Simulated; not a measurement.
## A series of single points on NiSn$_{3}$

System: NiSn$_{3}$ (Fm-3m, 4 atoms in the cell).
Method: DFT PBEsol, scalar-relativistic, plane waves, PAW, spin-polarised.

The 5 runs differ only in the geometry, by an even scaling of the cell at fixed fractional positions. The structure was built on a prototype by a generator; it need not be a known phase.

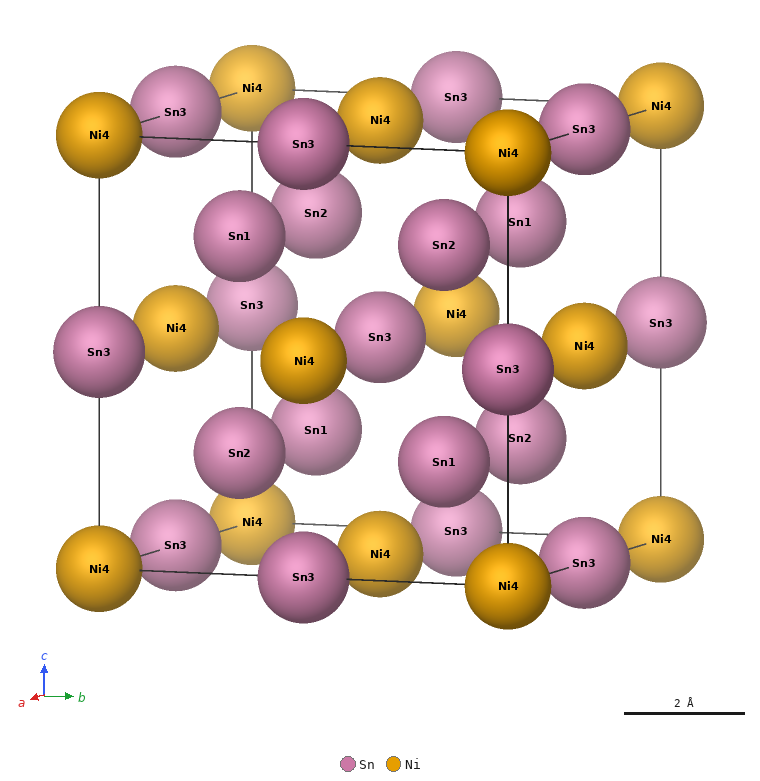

Figure 1. The structure of run 3 (spheres-only view of the cell 4 times as large as that of the calculation, set on its symmetry axes, seen slightly off an axis; atoms are numbered from 1 in the order of the input).

## Input of run 3
```yaml
crystal:
  lattice:
    - [0.0, 3.6395314305, 3.6395314305]
    - [3.6395314305, 0.0, 3.6395314305]
    - [3.6395314305, 3.6395314305, 0.0]
  atoms:
    - { symbol: Sn, position: [0.25, 0.25, 0.25] }
    - { symbol: Sn, position: [0.75, 0.75, 0.75] }
    - { symbol: Sn, position: [0.5, 0.5, 0.5] }
    - { symbol: Ni, position: [0.0, 0.0, 0.0], spin: 2.5 }
basis:
  ecutwfc: 420
kpoints:
  mp_grid: { grid: [10, 10, 10] }
hamiltonian:
  xc: pbesol
scf:
  occupations: { method: gaussian, width: 0.1 }
  lower_state_search: "off"
output:
  forces: true
  stress: true
  eigenvalues: true
  populations: true
magnetization:
  spin_polarized: true
```

Command:
```bash
dft run input.yaml --threads 1 --pin off --max-ram 2560MiB --backend cpu --events-out ev --progress --plain --runs-dir out
```

Lattice vectors (Å) and fractional positions of run 3:
```
   0.000000    3.639531    3.639531
   3.639531    0.000000    3.639531
   3.639531    3.639531    0.000000
Sn  0.250000  0.250000  0.250000
Sn  0.750000  0.750000  0.750000
Sn  0.500000  0.500000  0.500000
Ni  0.000000  0.000000  0.000000
```

Run 2 differs from it as follows:
```diff
-    - [0.0, 3.6395314305, 3.6395314305]
-    - [3.6395314305, 0.0, 3.6395314305]
-    - [3.6395314305, 3.6395314305, 0.0]
+    - [0.0, 3.5733434081, 3.5733434081]
+    - [3.5733434081, 0.0, 3.5733434081]
+    - [3.5733434081, 3.5733434081, 0.0]
```

## Results, with one run withheld

| run | volume per atom (Å³) | free energy per atom, from the lowest run given (meV) | pressure (GPa) |
| --- | --- | --- | --- |
| 1 | 21.522 | 0.00 | 0.00 |
| 2 | 22.814 | ? | ? |
| 3 | 24.105 | 57.24 | −6.38 |
| 4 | 25.827 | 139.45 | −8.74 |
| 5 | 27.979 | 269.33 | −10.42 |

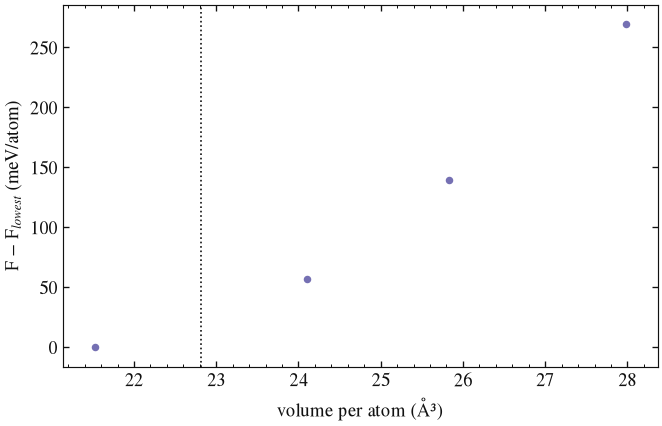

Figure 2. Free energy per atom of the runs given; the dotted line marks run 2.

Fit the runs given and predict run 2.

A quadratic polynomial in V^(−2/3) (the Birch–Murnaghan form), fitted to the 4 runs given, misses them by at most 0.49 meV per atom. With x = V^(−2/3) − 0.11801 Å⁻², it reads F = 81.298 − 14044 x + 6.0528e+05 x² (meV per atom). At run 2 it gives 16.80 meV per atom, and the run itself gives 15.90. The slope of the fit gives a pressure −dF/dV of −3.73 GPa there, and the run prints −3.73 GPa. The fit has no minimum inside this range. So low a polynomial doesn't follow these energies more closely.

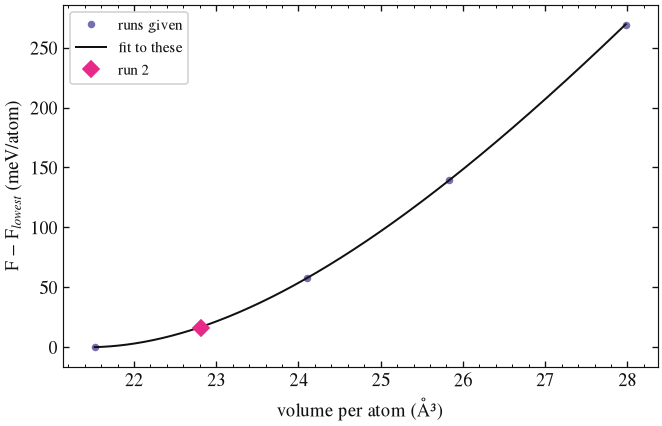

Figure 3. The fit and the withheld run.

## Output, shortened to warnings, some set-up lines, iterations and results (run 2)
```
WARN: the starting moments were not kept: the SCF closed with an absolute magnetisation of 1.1e-5 μB, where they sum to 2.5 μB in size (1 site). That is at most 0.1 of that sum. Measured as dr2_m measures the in/out step, that magnetisation stands 6.0e-11 eV from none, at or under the dr2_threshold of 1.0e-7 eV: it is no larger than a step whose dr2_m would equal this threshold. The system may …
Basis set: ecut = 420 eV, 1807 PW (Γ), exchange–correlation on 72×72×72 points (8 copies of the dense FFT grid, shifted against one another)
Symmetry: 48 space group operations
k-points: 47 of 1000
Initial density: superposition of atomic densities (chi_scale 0.1, normalization cell)
[...]
SCF iter   1: F=—  HF=-23654.550836 eV  |F-HF|=—  |Δ(HF+E_count)|=         —  Δρ=1.79e-1 (↑3.31e-2 ↓1.79e-1)  dr2=1.92e1  dr2_m=9.24e0  M=0.239 μB ∫|m|=0.303 μB  β_m=0.30  …
SCF iter   2: F=—  HF=-23653.553275 eV  |F-HF|=—  |Δ(HF+E_count)|=   9.98e-1  Δρ=7.72e-2 (↑7.72e-2 ↓2.82e-2)  dr2=5.64e0  dr2_m=5.70e-1  M=1.028 μB ∫|m|=1.355 μB  β_m=0.30  …
SCF iter   3: F=—  HF=-23653.296175 eV  |F-HF|=—  |Δ(HF+E_count)|=   2.57e-1  Δρ=8.94e-2 (↑2.98e-2 ↓8.94e-2)  dr2=4.43e0  dr2_m=2.92e0  M=0.290 μB ∫|m|=0.492 μB  β_m=0.30  …
SCF iter   4: F=—  HF=-23661.425191 eV  |F-HF|=—  |Δ(HF+E_count)|=    8.13e0  Δρ=2.88e-1 (↑2.15e-1 ↓2.88e-1)  dr2=2.20e2  dr2_m=1.16e0  M=1.956 μB ∫|m|=2.287 μB  β_m=1.00  …
SCF iter   5: F=—  HF=-23652.877543 eV  |F-HF|=—  |Δ(HF+E_count)|=    8.55e0  Δρ=1.15e-1 (↑4.56e-2 ↓1.15e-1)  dr2=4.62e0  dr2_m=5.36e0  M=0.295 μB ∫|m|=0.478 μB  β_m=0.30  …
[... 10 lines ...]
SCF iter  16: F=—  HF=-23653.120993 eV  |F-HF|=—  |Δ(HF+E_count)|=   4.68e-7  Δρ=3.58e-5 (↑3.58e-5 ↓3.47e-5)  dr2=4.12e-6  dr2_m=6.94e-9  M=-0.000 μB ∫|m|=0.000 μB  β_m=0.86  …
SCF iter  17: F=—  HF=-23653.120993 eV  |F-HF|=—  |Δ(HF+E_count)|=   1.00e-7  Δρ=1.78e-5 (↑1.75e-5 ↓1.78e-5)  dr2=1.03e-6  dr2_m=1.56e-9  M=-0.000 μB ∫|m|=0.000 μB  β_m=0.50  …
SCF iter  18: F=-23653.120993 eV  HF=-23653.120993 eV  |F-HF|=6.81e-8  |Δ(HF+E_count)|=   3.92e-8  Δρ=5.37e-6 (↑4.06e-6 ↓5.37e-6)  dr2=7.53e-8  dr2_m=3.78e-10  M=-0.000 μB …
SCF iter  19: F=-23653.120993 eV  HF=-23653.120993 eV  |F-HF|=8.66e-10  |Δ(HF+E_count)|=   3.71e-9  Δρ=6.24e-7 (↑4.73e-7 ↓6.24e-7)  dr2=1.05e-9  dr2_m=2.24e-11  M=-0.000 μB …
SCF 1 converged in 19 iterations: F = -23653.120993 eV  dr2 = 1.05e-9
SCF converged after 19 iterations
Magnetization: -0.0000 μB (30.0000 up, 30.0000 down)
Absolute magnetization: 0.0000 μB (∫|ρ↑−ρ↓|, with the PAW one-centre terms)
Spin contamination: 0.0000 ħ² per cell (⟨S²⟩ above its minimum at these occupations)
Per-site moments (μB) at R_I (Å): [(8.276841901586914e-8, 1.276525044242359), (8.276841900813659e-8, 1.276525044242359), (-1.0488729832822072e-6, 1.276525044242359), (-2.004197448527152e-6, 1.276525044242359)]
Free energy (F): -23653.120993 eV
Harris-Foulkes:  -23653.120993 eV  (|F-HF|=8.66e-10)
Internal energy: -23653.109889 eV  (E = F + TS)
E sigma→0 (E₀):  -23653.115441 eV
Entropy (-TS):   -0.011104 eV (-2.776 meV/atom)
Fermi energy:    11.730309 eV
--- Per-component energies (eV) ---
  E_band       = -589.437325
  E_kinetic    = 843.317610
  E_local      = -6792.953054  (includes V_loc(G=0)·N_el)
  E_nonlocal   = 555.652420
  E_hartree    = 3401.160774
  E_xc         = -1221.030409
  E_vxc        = -398.010653  (∫ρ·V_xc dr)
  E_paw        = -13796.412309  (= ΣΔE_a)
  E_vpaw       = -1599.768098  (= ΣTr[D̂ρ^β])
  E_aug_tail   = 0.000503  (compensation charges beyond the density's cutoff)
  E_ewald      = -6643.897232
  E_core_change = 1.051808  (= ΣΔE_core)
  E_smearing   = -0.011104  (= −TS)
  E_closure    = 0.000000  (closes the sum)
  Σ components = -23653.120993   (vs F -23653.120993, Δ=0.00e0)
--- Forces (eV/Å), atoms counted from 1 ---
  atom   1  Sn     0.00000000    -0.00000000     0.00000000
  atom   2  Sn     0.00000000    -0.00000000     0.00000000
  atom   3  Sn     0.00000000    -0.00000000    -0.00000000
  atom   4  Ni    -0.00000000     0.00000000     0.00000000
  max |Σ_I F_I| component: 4.63e-17 eV/Å
--- Stress (GPa, compression-positive) ---
       -3.729304      -0.000000      -0.000000
        0.000000      -3.729304       0.000000
        0.000000       0.000000      -3.729304
  P = ⅓ Tr σ = -3.7293 GPa (-37.293 kbar)
--- Löwdin populations: 4 sites ---
  site symbol       q [e]    m [muB]
     0     Sn     14.0555     0.0000
     1     Sn     14.0555     0.0000
     2     Sn     13.9931    -0.0000
     3     Ni     17.6104    -0.0000
  spilling = 0.004756 (of n_electrons = 60.000000)
```

The program warns: some starting moments were not kept.

Time and hardware: 5 timed runs behind this (PBEsol single point; inputs of 4 atoms) took 45 to 60 s of wall time each (median 47 s), on one thread of Arm Neoverse V1. The hosts were shared, so the times are rough. The program was a development build.
